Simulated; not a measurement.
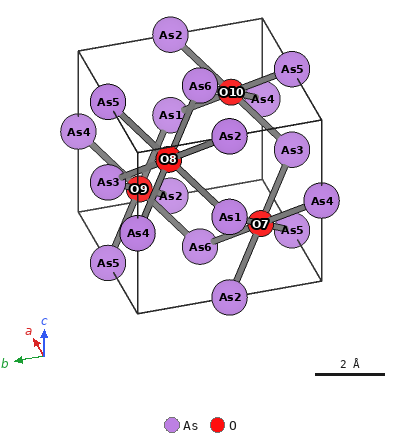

Fig. 1: The structure (ball-and-stick view of the cell of the calculation, seen at an oblique angle; atoms are numbered from 1 in the order of the input).

## As3O2: single-point calculation

- system: As3O2 (Pn-3m, 10 atoms in the cell)
- method: DFT PBE, scalar-relativistic, plane waves, PAW, no spin polarisation

The structure was made by swapping elements on the sites of another compound; it need not be a known phase. It belongs to a series of runs on one base structure; here: Mg3P2 type (Pn-3m, No. 224). Figures and captions count atoms from 1; the log counts them from 0 in places.

**What the program printed**
```
Engine: dft, aarch64-unknown-linux-gnu
Pseudopotentials: kind: paw
Pseudopotential: As, paw, valence charge 15, recommended cutoff 420 eV (normal), As.paw
Pseudopotential: O, paw, valence charge 6, recommended cutoff 420 eV (normal), O.paw
Functional definition: PBE
  parameter kappa = 0.804
  parameter beta = 0.06672455060314922
  exchange = pbe_x(kappa = kappa, mu = beta*pi^2/3)
  correlation = pbe_c(beta = beta)
Crystal: 10 atoms, lattice volume = 177.809 Å³
Basis set: ecut = 420 eV, 3431 PW (Γ), exchange–correlation on 80×80×80 points (8 copies of the dense FFT grid, shifted against one another)
Bands: 69, of which v1, the nominal top of the filled ones, is band 57 counted from 1 (56 counted from 0)
Symmetry: 48 space group operations
Space group: Pn-3m (ITA 224), of the structure as read, at distance tolerance 5.6e-5 Å
k-points: 10 of 64
Non-local potential: As, projectors of the file, l = 0: 2, l = 1: 2, l = 2: 3, l = 3: 1
Non-local potential: O, projectors of the file, l = 0: 2, l = 1: 2, l = 2: 1
PAW form: soft (Blöchl's): semilocal exchange-correlation on the pseudo side does not see the compensation charge
PAW one-centre angular grid: As, 590 points (default); XC on 64 Gauss nodes
PAW one-centre angular grid: O, 110 points (default); XC on 64 Gauss nodes
Initial density: superposition of atomic densities (neutral atoms: chi_scale 0, normalization atom), corrected by the library's trained network
Initial wavefunctions: pseudopotential atomic-orbital guess
Functional: x = pbe(κ = 0.804, μ = 0.2195149727645171), c = pbe(β = 0.06672455060314922)
SCF iter   1: F=—  HF=-31391.470827 eV  |F-HF|=—  |Δ(HF+E_count)|=         —  Δρ=1.00e-2  dr2=1.60e-1  ethr=1.77e-3  ⟨swp⟩=5.8  Hψ=2476  notcnv=0  defer=1
preconditioner: auto → LDOS  [metal: Δε(μ)=0.049 eV  Ē_g=9.184 eV  σ=0.100 eV  W_gap=0.27  n_scr=56 (ndim 8)  ℏωp=20.5 eV  f_vac=0.080  D(μ)=11.16/eV (n_scr^D=122)  β→1.0]
SCF iter   2: F=—  HF=-31391.450763 eV  |F-HF|=—  |Δ(HF+E_count)|=   2.01e-2  Δρ=2.82e-3  dr2=1.81e-2  ethr=1.40e-4  ⟨swp⟩=1.6  Hψ=808  notcnv=0  defer=1
SCF iter   3: F=—  HF=-31391.450995 eV  |F-HF|=—  |Δ(HF+E_count)|=   2.32e-4  Δρ=1.51e-3  dr2=4.15e-3  ethr=1.59e-5  ⟨swp⟩=2.0  Hψ=854  notcnv=0  defer=1
SCF iter   4: F=—  HF=-31391.450622 eV  |F-HF|=—  |Δ(HF+E_count)|=   3.73e-4  Δρ=4.66e-4  dr2=4.92e-4  ethr=3.64e-6  ⟨swp⟩=2.0  Hψ=973  notcnv=0  defer=1
SCF iter   5: F=—  HF=-31391.450448 eV  |F-HF|=—  |Δ(HF+E_count)|=   1.74e-4  Δρ=1.39e-4  dr2=2.82e-5  ethr=4.31e-7  ⟨swp⟩=2.0  Hψ=1231  notcnv=0  defer=1
SCF iter   6: F=—  HF=-31391.450332 eV  |F-HF|=—  |Δ(HF+E_count)|=   1.17e-4  Δρ=3.36e-5  dr2=1.06e-6  ethr=2.47e-8  ⟨swp⟩=2.0  Hψ=1233  notcnv=0  defer=1
SCF iter   7: F=-31391.450334 eV  HF=-31391.450334 eV  |F-HF|=1.48e-8  |Δ(HF+E_count)|=   2.02e-6  Δρ=5.77e-6  dr2=5.07e-8  ethr=8.77e-11  ⟨swp⟩=8.6  Hψ=3041  notcnv=0
SCF 1 converged in 7 iterations: F = -31391.450334 eV  dr2 = 5.07e-8
  greatest PAW one-centre occupation: 0.999 electrons in one spin orbital (limit 2), on the As atom at site 5 (counted from 0), in its partial waves of l = 2
SCF converged after 7 iterations
Free energy (F): -31391.450334 eV
Harris-Foulkes:  -31391.450334 eV  (|F-HF|=1.48e-8)
Internal energy: -31391.391056 eV  (E = F + TS)
E sigma→0 (E₀):  -31391.420695 eV
Entropy (-TS):   -0.059278 eV (-5.928 meV/atom)
Fermi energy:    8.519404 eV
--- Per-component energies (eV) ---
  E_band       = -1626.412526
  E_kinetic    = 1287.986650
  E_local      = -12218.796320  (includes V_loc(G=0)·N_el)
  E_nonlocal   = -3833.960615
  E_hartree    = 6354.160638
  E_xc         = -761.842376
  E_vxc        = -839.691284  (∫ρ·V_xc dr)
  E_paw        = -11628.833040  (= ΣΔE_a)
  E_vpaw       = 1269.740107  (= ΣTr[D̂ρ^β])
  E_aug_tail   = 0.009051  (compensation charges beyond the density's cutoff)
  E_ewald      = -10590.115043
  E_smearing   = -0.059278  (= −TS)
  E_closure    = 0.000000  (closes the sum)
  Σ components = -31391.450334   (vs F -31391.450334, Δ=0.00e0)
--- Forces (eV/Å), atoms counted from 1 ---
  atom   1  As     0.00000000     0.00000000     0.00000000
  atom   2  As    -0.00000000    -0.00000000     0.00000000
  atom   3  As    -0.00000000    -0.00000000    -0.00000000
  atom   4  As    -0.00000000    -0.00000000     0.00000000
  atom   5  As     0.00000000     0.00000000    -0.00000000
  atom   6  As    -0.00000000     0.00000000     0.00000000
  atom   7  O      0.00000000    -0.00000000    -0.00000000
  atom   8  O      0.00000000    -0.00000000     0.00000000
  atom   9  O      0.00000000    -0.00000000     0.00000000
  atom  10  O      0.00000000     0.00000000     0.00000000
  max |Σ_I F_I| component: 1.73e-18 eV/Å
--- Stress (GPa, compression-positive) ---
       -2.264910       0.000000       0.000000
        0.000000      -2.264910       0.000000
        0.000000       0.000000      -2.264910
  P = ⅓ Tr σ = -2.2649 GPa (-22.649 kbar)
--- Band table (eV; the first three rows and the last of 10) ---
  k-point 0: bands = ["-28.2917", "-28.2891", "-28.2891", "-28.2802", "-28.2802", "-28.2630", "-28.2587", "-28.2587", "-28.2587", "-28.2560", "-28.2560", "-28.2560", "-28.2530", "-28.2530", "-28.2530", "-28.2510", "-28.2510", "-28.2510", "-28.2490", "-28.2160", "-28.2160", "-28.1930", "-28.1930", "-28.1930", "-28.1930", "-28.1930", "-28.1930", "-28.1748", "-28.1748", "-28.1553", "-10.3869", "-9.6444", "-9.6444", "-9.6444", "-3.9173", "-3.9173", "-2.9294", "-0.6627", "-0.6627", "-0.2321", "1.8957", "1.8957", "1.8957", "3.5195", "3.5195", "3.5195", "4.4239", "4.4239", "4.4239", "5.0352", "5.0352", "5.0352", "6.2563", "7.1238", "7.1238", "8.4299", "8.4299", "8.4299", "9.2129", "9.2129", "9.2129", "10.6190", "10.6190", "10.6190", "13.1827", "13.3923", "13.3923", "13.3923", "13.6847"]
  k-point 1: bands = ["-28.2906", "-28.2892", "-28.2864", "-28.2806", "-28.2767", "-28.2644", "-28.2583", "-28.2576", "-28.2576", "-28.2564", "-28.2551", "-28.2551", "-28.2533", "-28.2533", "-28.2527", "-28.2513", "-28.2513", "-28.2513", "-28.2443", "-28.2201", "-28.2116", "-28.1940", "-28.1940", "-28.1935", "-28.1935", "-28.1930", "-28.1930", "-28.1822", "-28.1732", "-28.1598", "-10.2888", "-9.7655", "-9.6427", "-9.6427", "-3.7616", "-3.6498", "-3.0564", "-1.6355", "-0.7047", "-0.4047", "1.8730", "1.8730", "3.1951", "3.1951", "3.2496", "3.8950", "4.7632", "4.7632", "4.8434", "5.0671", "5.2933", "5.2933", "5.7441", "6.7404", "7.1374", "8.4841", "8.4841", "8.7881", "8.7881", "9.1148", "9.3912", "10.0364", "10.4194", "10.4194", "11.8385", "11.8777", "13.5185", "13.5185", "13.7114"]
  k-point 2: bands = ["-28.2896", "-28.2896", "-28.2824", "-28.2824", "-28.2693", "-28.2693", "-28.2574", "-28.2574", "-28.2558", "-28.2558", "-28.2550", "-28.2550", "-28.2527", "-28.2527", "-28.2523", "-28.2523", "-28.2520", "-28.2520", "-28.2318", "-28.2318", "-28.1985", "-28.1985", "-28.1949", "-28.1949", "-28.1942", "-28.1942", "-28.1930", "-28.1930", "-28.1679", "-28.1679", "-10.0384", "-10.0384", "-9.6410", "-9.6410", "-3.3964", "-3.3964", "-2.8609", "-2.8609", "-0.6506", "-0.6506", "1.8333", "1.8333", "3.0820", "3.0820", "4.5573", "4.5573", "4.7662", "4.7662", "5.1431", "5.1431", "5.3521", "5.3521", "6.1920", "6.1920", "7.7410", "7.7410", "8.3295", "8.3295", "8.8944", "8.8944", "10.1241", "10.1241", "10.1976", "10.1976", "10.2295", "10.2295", "13.6582", "13.6582", "13.7948"]
  k-point 9: bands = ["-28.2767", "-28.2767", "-28.2767", "-28.2767", "-28.2767", "-28.2767", "-28.2539", "-28.2539", "-28.2539", "-28.2532", "-28.2532", "-28.2532", "-28.2529", "-28.2529", "-28.2529", "-28.2525", "-28.2525", "-28.2525", "-28.2031", "-28.2031", "-28.2031", "-28.2031", "-28.2031", "-28.2031", "-28.1977", "-28.1962", "-28.1962", "-28.1959", "-28.1956", "-28.1956", "-9.8788", "-9.8788", "-9.8788", "-9.6544", "-3.4448", "-3.4448", "-3.4448", "-1.7454", "-1.7454", "-1.7454", "2.6531", "3.3953", "3.3953", "3.3953", "3.6520", "3.6520", "4.8187", "4.8187", "4.8187", "6.7909", "6.7909", "6.7909", "7.3137", "7.3137", "7.3137", "7.6984", "8.3076", "8.3076", "9.2530", "9.2850", "9.2850", "9.2850", "9.6446", "9.6446", "9.6446", "10.6243", "10.6243", "10.6243", "11.3960"]
```

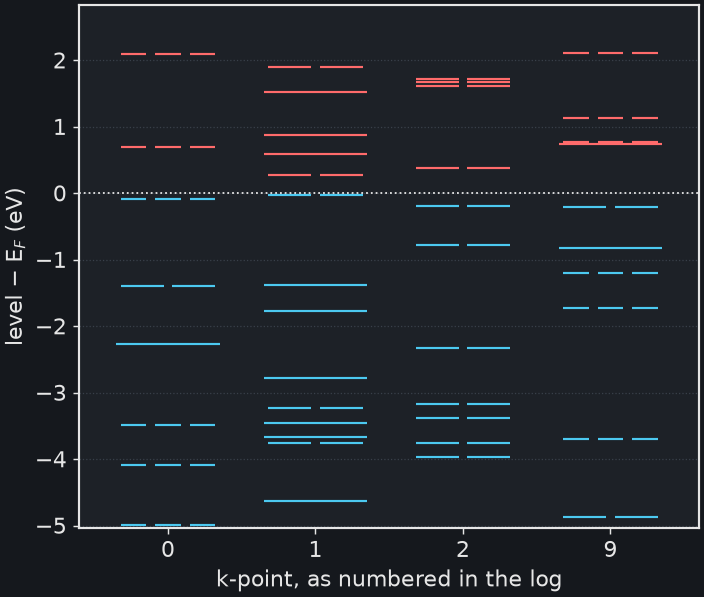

Fig. 2: Kohn–Sham levels near the Fermi level (dotted) at the few k-points that the log prints; levels within 0.02 eV of each other stand side by side. The system is metallic on the full mesh.

This output came from the following input.

**Input**
```yaml
crystal:
  lattice:
    - [5.6232122528, 0.0, 0.0]
    - [0.0, 5.6232122528, 0.0]
    - [0.0, 0.0, 5.6232122528]
  atoms:
    - { symbol: As, position: [0.0, 0.5, 0.5] }
    - { symbol: As, position: [0.0, 0.5, 0.0] }
    - { symbol: As, position: [0.5, 0.0, 0.5] }
    - { symbol: As, position: [0.0, 0.0, 0.5] }
    - { symbol: As, position: [0.5, 0.0, 0.0] }
    - { symbol: As, position: [0.5, 0.5, 0.0] }
    - { symbol: O, position: [0.25, 0.25, 0.25] }
    - { symbol: O, position: [0.25, 0.75, 0.75] }
    - { symbol: O, position: [0.75, 0.75, 0.25] }
    - { symbol: O, position: [0.75, 0.25, 0.75] }
basis:
  ecutwfc: 420
kpoints:
  mp_grid: { grid: [4, 4, 4] }
hamiltonian:
  xc: pbe
scf:
  occupations: { method: gaussian, width: 0.1 }
  lower_state_search: "off"
output:
  forces: true
  stress: true
  eigenvalues: true
```

Command:
```bash
dft run input.yaml --threads 1 --pin off --max-ram 2560MiB --backend cpu --events-out ev --progress --plain --runs-dir out
```

**Results in brief**

```json
{"quantity": "outcome", "value": "converged"}
{"quantity": "space group (tolerance 0.01 Å)", "value": "Pn-3m (224)"}
{"quantity": "electrons treated", "value": "114"}
{"quantity": "free energy", "value": "−31391.4503 eV"}
{"quantity": "Fermi energy", "value": "8.519 eV"}
{"quantity": "gap on the k-point mesh", "value": "none (metallic)"}
{"quantity": "pressure", "value": "−2.26 GPa"}
{"quantity": "largest force (length of the vector)", "value": "under 0.001 eV/Å"}
{"quantity": "hardware", "value": "1 thread of Arm Neoverse V1, 112 GiB of memory available, shared host"}
{"quantity": "wall time", "value": "9.2 s"}
{"quantity": "peak memory", "value": "0.43 GiB"}
```
